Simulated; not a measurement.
Input of the run:

```
crystal:
  lattice:
    - [0.000824, 3.80131, -0.00313]
    - [3.810883, 0.000824, 0.000528]
    - [1.904184, 1.910967, -12.131519]
  atoms:
    - { symbol: Ni, position: [0.928533, 0.955518, 0.161943], spin: 2.0 }
    - { symbol: Ni, position: [0.09175, 0.074983, 0.845615], spin: -2.0 }
    - { symbol: O, position: [0.997807, 0.013516, 0.997426] }
    - { symbol: O, position: [0.435951, 0.908915, 0.179241] }
    - { symbol: O, position: [0.90744, 0.412136, 0.177899] }
    - { symbol: O, position: [0.588983, 0.085399, 0.826398] }
    - { symbol: O, position: [0.083656, 0.557641, 0.828556] }
    - { symbol: Cl, position: [0.794982, 0.793051, 0.412035] }
    - { symbol: Cl, position: [0.178127, 0.224874, 0.590341] }
    - { symbol: Ca, position: [0.511715, 0.501814, 0.999181] }
    - { symbol: Ca, position: [0.347512, 0.359426, 0.310539] }
    - { symbol: Ca, position: [0.652242, 0.641643, 0.681519] }
kpoints:
  mp_grid: { grid: [5, 5, 2], shift: [0.0, 0.5, 0.5] }
magnetization:
  spin_polarized: true
scf:
  occupations: { method: fermi_dirac }
  lower_state_search: "off"
  max_iter: 200
hamiltonian:
  pseudopotentials: { kind: paw }
  xc: pbesol
  hubbard:
    projectors: all-electron-ortho-atomic
    sites: [{ species: Ni, l: d, u_eff: 6.55 }]
basis:
  ecutwfc: 420
  fft_grid_basis: typed
output:
  forces: true
  stress: true
  eigenvalues: true
  populations: true
  elf: true
  write_potential: true
  volumetric_format: npy
  dos:
    e_range: [-12, 8]
    de: 0.05
    projected: { site_lists: { Ca: [Ca], Cl: [Cl], Ni: [Ni], O: [O] } }
checkpoint:
  read: saved_state
```

How will the Ni d shell be filled?

Counting eigenvalues over 0.6 as filled, Ni (atom A) has 8 filled d states (d⁸), 5 up and 3 down; the eigenvalues sum to 8.2; Ni (atom B) has 8 filled d states (d⁸), 3 up and 5 down; the eigenvalues sum to 8.2. The small eigenvalues come from mixing with neighbours' orbitals.

This magnetic state lies 6 meV an atom above the lowest one found. The structure was built from a prototype or by substitution, so it need not be a known phase. The atoms aren't at rest in this cell (largest force 2.7 eV/Å), so the relaxed material can differ.

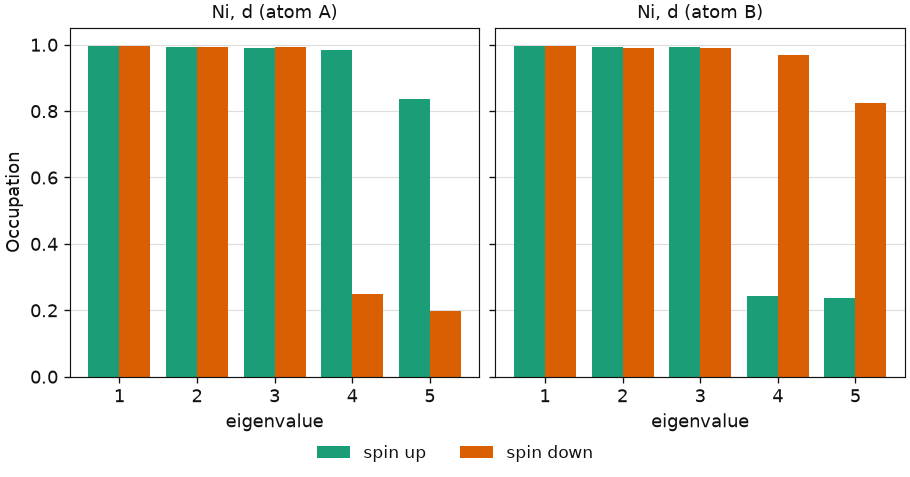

Eigenvalues of the local occupation matrix of the d shell, one panel for each unlike atom (Löwdin-orthogonalised atomic projectors).

Simulated data, not a measurement (program: the program).

Cost: the run behind this (12 atoms in its input) needed 72 s of wall time on 2 threads (processor not recorded). The program was a development build.
